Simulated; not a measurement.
SnNH8F: nudged elastic band

System: SnNH8F.
Method: RKS PBE-D4/def2-SVP.

One setting was made poor on purpose. It belongs to a series of runs on one base structure; here: band between the two ends. Figures and captions count atoms from 1; the log counts them from 0 in places.

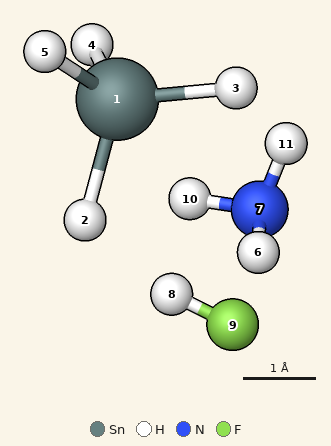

*The structure as given in the input (ball-and-stick view, seen at a tilt; atoms are numbered from 1 in the order of the input). Sticks mark near contacts.*

### Input
```yaml
crystal:
  periodic: [false, false, false]
  atoms:
    - { symbol: Sn, position_ang: [-0.826305, -0.256582, -1.343687] }
    - { symbol: H, position_ang: [0.108536, 1.192402, -1.082605] }
    - { symbol: H, position_ang: [0.102992, -1.652025, -0.979829] }
    - { symbol: H, position_ang: [-2.246039, -0.148697, -0.379014] }
    - { symbol: H, position_ang: [-1.253905, -0.244727, -3.017779] }
    - { symbol: H, position_ang: [0.936083, 0.111179, 1.498532] }
    - { symbol: "N", position_ang: [0.126364, -0.099031, 2.097863] }
    - { symbol: H, position_ang: [1.570822, 0.945466, -0.483251] }
    - { symbol: F, position_ang: [2.317185, 0.603995, -0.012546] }
    - { symbol: H, position_ang: [-0.614496, 0.575359, 1.872596] }
    - { symbol: H, position_ang: [-0.221338, -1.027339, 1.829719] }
basis:
  gaussian: { orbitals: def2-SVP }
hamiltonian:
  xc: pbe
  dispersion: d4
neb:
  order_check: false
  images: 1
  f_tol: 0.05
  max_iterations: 60
  climbing: false
  final_atoms:
    - { symbol: Sn, position_ang: [-0.98108694, -0.93194665, -0.65346189] }
    - { symbol: H, position_ang: [1.15877984, 2.63486901, -0.54098135] }
    - { symbol: H, position_ang: [-0.17531195, -2.43590799, -0.83608645] }
    - { symbol: H, position_ang: [-2.68858415, -1.1748995, -0.44464938] }
    - { symbol: H, position_ang: [-0.67413545, 0.22512468, -1.87943643] }
    - { symbol: H, position_ang: [1.22194663, -0.1106909, 0.55416531] }
    - { symbol: "N", position_ang: [-0.20415704, -0.10360576, 1.13769999] }
    - { symbol: H, position_ang: [1.41275599, 1.9088379, -0.46711102] }
    - { symbol: F, position_ang: [1.94244244, -0.17745596, -0.14353633] }
    - { symbol: H, position_ang: [-0.57879391, 0.83926463, 1.31058711] }
    - { symbol: H, position_ang: [-0.43395645, -0.67358946, 1.96280943] }
  initial_path:
    images:
      - { positions_ang: [[-0.826305, -0.256582, -1.343687], [0.108536, 1.192402, -1.082605], [0.102992, -1.652025, -0.979829], [-2.246039, -0.148697, -0.379014], [-1.253905, -0.244727, -3.017779], [0.936083, 0.111179, 1.498532], [0.126364, -0.099031, 2.097863], [1.570822, 0.945466, -0.483251], [2.317185, 0.603995, -0.012546], [-0.614496, 0.575359, 1.872596], [-0.221338, -1.027339, 1.829719]] }
      - { positions_ang: [[-0.90462292, -0.51571172, -0.99003194], [1.08695057, 0.48359226, -1.26762067], [-0.06029633, -1.81970027, -1.66655953], [-2.32639909, -1.24245994, -0.33063351], [-1.47804425, 0.82623964, -1.85286845], [1.07574412, 0.50040984, 1.14144384], [-0.18840716, 0.09052109, 1.27494634], [1.65997869, 0.68100588, -0.49801405], [2.11007084, 0.82732649, 0.61706312], [-0.73547951, 0.85079137, 1.65011311], [-0.23959597, -0.68201463, 1.92216075]] }
      - { positions_ang: [[-0.98108694, -0.93194665, -0.65346189], [1.15877984, 2.63486901, -0.54098135], [-0.17531195, -2.43590799, -0.83608645], [-2.68858415, -1.1748995, -0.44464938], [-0.67413545, 0.22512468, -1.87943643], [1.22194663, -0.1106909, 0.55416531], [-0.20415704, -0.10360576, 1.13769999], [1.41275599, 1.9088379, -0.46711102], [1.94244244, -0.17745596, -0.14353633], [-0.57879391, 0.83926463, 1.31058711], [-0.43395645, -0.67358946, 1.96280943]] }
```

Launched with:
```bash
dft run input.yaml --threads 2 --pin off --max-ram 3072MiB --backend cpu --events-out ev --progress --plain --runs-dir out
```

### Log
```
Engine: dft, aarch64-unknown-linux-gnu
Functional definition: PBE
  parameter kappa = 0.804
  parameter beta = 0.06672455060314922
  exchange = pbe_x(kappa = kappa, mu = beta*pi^2/3)
  correlation = pbe_c(beta = beta)
1075 factors; their error is unknown
mean field evaluation 1: about -10151.1872 eV, gradient 6.4e1 eV
mean field evaluation 2: about -10088.7626 eV, gradient 1.3e2 eV
mean field evaluation 4: about -10158.7791 eV, gradient 1.4e1 eV
mean field evaluation 8: about -10159.1387 eV, gradient 2.5e-1 eV
mean field evaluation 16: about -10159.1066 eV, gradient 4.2e-5 eV
mean field -10159.10657560 eV, -373.3402805636 hartree, gradient 4.2e-5 eV, S^2 0.000000; 0 other end points of the search recorded, 0 dependent functions left out
the calculation of the forces begins
reference -10159.10661751 eV, -373.3402821039 hartree; 23, 23 occupied and 71, 71 virtual orbitals, 1075 factors
1075 factors; their error is unknown
mean field evaluation 32: about -10159.2503 eV, gradient 6.3e-4 eV
mean field -10159.25028420 eV, -373.3455617571 hartree, gradient 1.3e-5 eV, S^2 0.000000; 0 other end points of the search recorded, 0 dependent functions left out
[... from here on the field's lines of each further geometry are left out, up to the last ...]
NEB iter   1: max|band force component| = 2.768e0 eV/Å  barrier→ = 1.0758 eV  barrier← = 1.2377 eV  Δτ_max = 0.2000 Å  (79 SCF iters)
NEB iter   2: max|band force component| = 1.359e0 eV/Å  barrier→ = 0.8813 eV  barrier← = 1.0432 eV  Δτ_max = 0.2000 Å  (34 SCF iters)
NEB iter   3: max|band force component| = 1.331e0 eV/Å  barrier→ = 0.7571 eV  barrier← = 0.9190 eV  Δτ_max = 0.1177 Å  (30 SCF iters)
NEB iter   4: max|band force component| = 1.223e0 eV/Å  barrier→ = 0.5321 eV  barrier← = 0.6940 eV  Δτ_max = 0.2000 Å  (28 SCF iters)
NEB iter   5: max|band force component| = 6.579e0 eV/Å  barrier→ = 0.8249 eV  barrier← = 0.9868 eV  Δτ_max = 0.1000 Å  (32 SCF iters)
NEB iter   6: max|band force component| = 1.493e0 eV/Å  barrier→ = 0.3073 eV  barrier← = 0.4691 eV  Δτ_max = 0.0752 Å  (28 SCF iters)
NEB iter   7: max|band force component| = 1.471e0 eV/Å  barrier→ = 0.2392 eV  barrier← = 0.4011 eV  Δτ_max = 0.2000 Å  (28 SCF iters)
NEB iter   8: max|band force component| = 1.186e0 eV/Å  barrier→ = 0.1029 eV  barrier← = 0.2648 eV  Δτ_max = 0.1971 Å  (33 SCF iters)
NEB iter   9: max|band force component| = 9.817e-1 eV/Å  barrier→ = 0.0864 eV  barrier← = 0.2483 eV  Δτ_max = 0.1996 Å  (28 SCF iters)
NEB iter  10: max|band force component| = 3.980e-1 eV/Å  barrier→ = 0.0653 eV  barrier← = 0.2272 eV  Δτ_max = 0.1273 Å  (27 SCF iters)
NEB iter  11: max|band force component| = 1.457e-1 eV/Å  barrier→ = 0.0536 eV  barrier← = 0.2154 eV  Δτ_max = 0.0448 Å  (27 SCF iters)
NEB iter  12: max|band force component| = 1.165e-1 eV/Å  barrier→ = 0.0575 eV  barrier← = 0.2194 eV  Δτ_max = 0.0752 Å  (27 SCF iters)
NEB iter  13: max|band force component| = 7.078e-2 eV/Å  barrier→ = 0.0667 eV  barrier← = 0.2286 eV  Δτ_max = 0.1372 Å  (28 SCF iters)
NEB iter  14: max|band force component| = 1.540e-1 eV/Å  barrier→ = 0.0854 eV  barrier← = 0.2473 eV  Δτ_max = 0.0614 Å  (28 SCF iters)
NEB iter  15: max|band force component| = 7.252e-2 eV/Å  barrier→ = 0.0721 eV  barrier← = 0.2340 eV  Δτ_max = 0.0327 Å  (27 SCF iters)
the calculation of the forces begins
reference -10159.02146762 eV, -373.3371529030 hartree; 23, 23 occupied and 71, 71 virtual orbitals, 1075 factors
1075 factors; their error is unknown
mean field -10159.02142653 eV, -373.3371513930 hartree, gradient 2.3e-5 eV, S^2 0.000000; 1 other end points of the search recorded, 0 dependent functions left out
the calculation of the forces begins
reference -10159.02146762 eV, -373.3371529030 hartree; 23, 23 occupied and 71, 71 virtual orbitals, 1075 factors
NEB iter  16: max|band force component| = 2.134e-2 eV/Å  barrier→ = 0.0656 eV  barrier← = 0.2275 eV  Δτ_max = 0.0000 Å  (54 SCF iters)
```

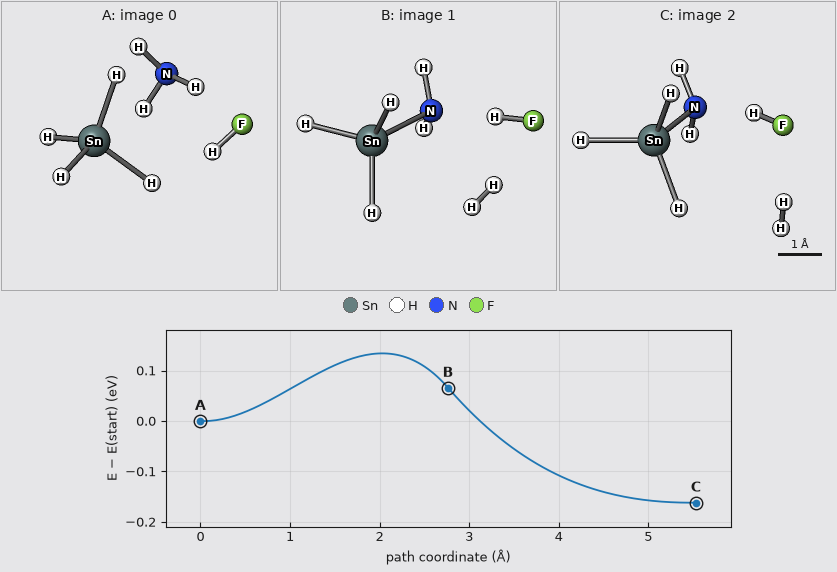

*Images of the last band (counted from 0; ball-and-stick, seen at a tilt) above the energy along the path; the line is a cubic interpolation that uses the forces.*

The highest image is number 1, 0.066 eV above the start and 0.228 eV above the end; the end lies 0.162 eV below the start. The path is 5.53 Å long. The band converged in 16 iterations.

```
Total energy: -10159.18761664 eV, -373.3432587668 hartree
Atom 0 at    -1.050085    -0.599754    -0.698145 Å, force    -0.046655    -0.055838     0.080743 eV/Å
Atom 1 at     1.139285     1.089977    -1.555590 Å, force     0.149657     0.045595    -0.023673 eV/Å
Atom 2 at     0.011900    -1.867734    -1.156403 Å, force    -0.030658    -0.045198    -0.004430 eV/Å
Atom 3 at    -2.663325    -1.116975    -0.347945 Å, force    -0.060200    -0.136087     0.008098 eV/Å
Atom 4 at    -1.158219     0.616593    -1.908395 Å, force     0.032068     0.099221     0.156156 eV/Å
Atom 5 at     1.289630     0.384480     1.083167 Å, force     0.068879     0.014905    -0.080761 eV/Å
Atom 6 at    -0.247949     0.018818     1.174554 Å, force    -0.041996     0.003942    -0.106715 eV/Å
Atom 7 at     1.566832     0.979366    -0.915592 Å, force    -0.012176     0.042657    -0.057929 eV/Å
Atom 8 at     2.252844     0.541271     0.904779 Å, force    -0.037232    -0.036466     0.087863 eV/Å
Atom 9 at    -0.821188     0.751823     1.617235 Å, force    -0.012648     0.024493    -0.053334 eV/Å
Atom 10 at    -0.319825    -0.797865     1.802334 Å, force    -0.009040     0.042776    -0.006017 eV/Å
Dipole moment:    -0.855090    -0.225881     0.092635 e Å
this run last wrote the band of iteration 16 to [file]
```

### The last band as extended XYZ (Å, eV, eV/Å)
```
11
Properties=species:S:1:pos:R:3:forces:R:3 image=0 energy=-10159.25322
Sn   -0.8263   -0.2566   -1.3437   -0.0043   0.0014  -0.0106
H     0.1085    1.1924   -1.0826    0.0017  -0.0027   0.0005
H     0.1030   -1.6520   -0.9798    0.0013   0.0005   0.0017
H    -2.2460   -0.1487   -0.3790    0.0021   0.0020   0.0018
H    -1.2539   -0.2447   -3.0178    0.0019   0.0002   0.0000
H     0.9361    0.1112    1.4985    0.0134   0.0080  -0.0045
N     0.1264   -0.0990    2.0979   -0.0093  -0.0103  -0.0009
H     1.5708    0.9455   -0.4833   -0.0161   0.0079  -0.0130
F     2.3172    0.6040   -0.0125    0.0077  -0.0086   0.0134
H    -0.6145    0.5754    1.8726    0.0002   0.0034   0.0034
H    -0.2213   -1.0273    1.8297    0.0014  -0.0018   0.0084
11
Properties=species:S:1:pos:R:3:forces:R:3 image=1 energy=-10159.18758
Sn   -1.0501   -0.5998   -0.6981   -0.0467  -0.0558   0.0807
H     1.1393    1.0900   -1.5556    0.1497   0.0456  -0.0237
H     0.0119   -1.8677   -1.1564   -0.0307  -0.0452  -0.0044
H    -2.6633   -1.1170   -0.3479   -0.0602  -0.1361   0.0081
H    -1.1582    0.6166   -1.9084    0.0321   0.0992   0.1562
H     1.2896    0.3845    1.0832    0.0689   0.0149  -0.0808
N    -0.2479    0.0188    1.1746   -0.0420   0.0039  -0.1067
H     1.5668    0.9794   -0.9156   -0.0122   0.0427  -0.0579
F     2.2528    0.5413    0.9048   -0.0372  -0.0365   0.0879
H    -0.8212    0.7518    1.6172   -0.0126   0.0245  -0.0533
H    -0.3198   -0.7979    1.8023   -0.0090   0.0428  -0.0060
11
Properties=species:S:1:pos:R:3:forces:R:3 image=2 energy=-10159.41511
Sn   -0.9811   -0.9319   -0.6535   -0.0067  -0.0060   0.0018
H     1.1588    2.6349   -0.5410    0.0013  -0.0023  -0.0008
H    -0.1753   -2.4359   -0.8361    0.0015   0.0014  -0.0012
H    -2.6886   -1.1749   -0.4446    0.0013   0.0007   0.0000
H    -0.6741    0.2251   -1.8794    0.0020   0.0022   0.0001
H     1.2219   -0.1107    0.5542    0.0244  -0.0031  -0.0232
N    -0.2042   -0.1036    1.1377   -0.0027  -0.0043  -0.0032
H     1.4128    1.9088   -0.4671   -0.0020   0.0036  -0.0005
F     1.9424   -0.1775   -0.1435   -0.0176   0.0032   0.0214
H    -0.5788    0.8393    1.3106    0.0010   0.0116  -0.0010
H    -0.4340   -0.6736    1.9628   -0.0026  -0.0071   0.0066
```

### Key numbers

```json
{"quantity": "outcome", "value": "converged"}
{"quantity": "highest image above the start", "value": "0.066 eV"}
{"quantity": "highest image above the end", "value": "0.228 eV"}
{"quantity": "hardware", "value": "2 threads of Arm Neoverse V1, 24 GiB of memory available, shared host"}
{"quantity": "wall time", "value": "30 s (CPU time 58 s)"}
{"quantity": "peak memory", "value": "0.13 GiB"}
```

A deliberately poor setting: few images. Whether the highest image is a saddle point, and of what order, was not checked.
